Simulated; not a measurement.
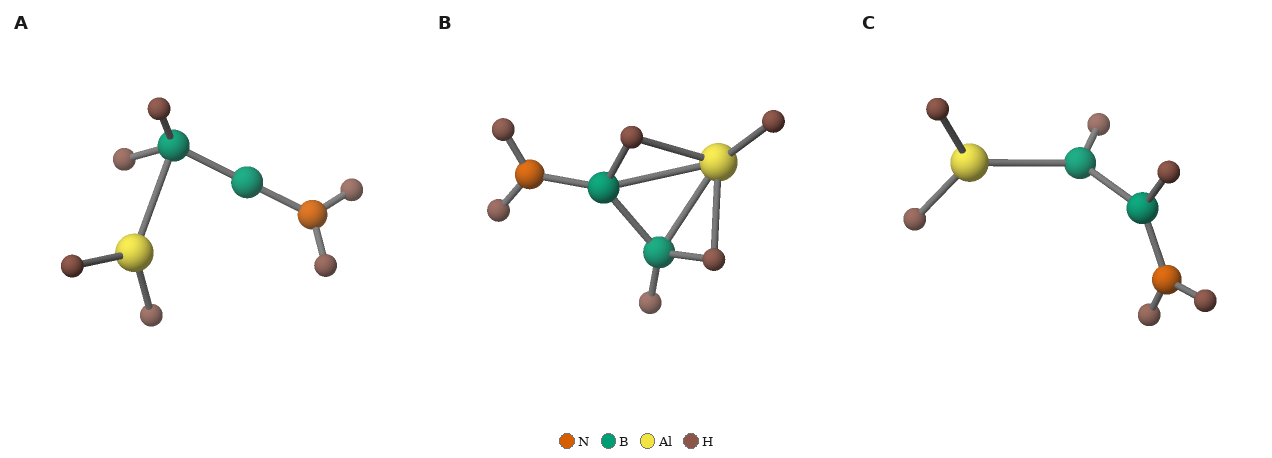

3 stationary structures of one formula. Geometries: PBE0-D4/def2-TZVP. Electronic energies: ωB97M-V/def2-TZVPP, without zero-point energy. No frequency run is at hand to confirm each as a minimum. Each is one conformer, not always the lowest.

Question: Which is lowest in energy, and by how much?

Answer: B is lowest; A lies 0.171 eV above it, C lies 0.591 eV above it.

Cost: 3 timed runs behind this (wB97M-V/def2-TZVPP; inputs of 10 atoms) needed 9.5 to 16 s of wall time each, on 2 threads of Intel Xeon Platinum 8259CL. The hosts were shared, and the program was a development build.
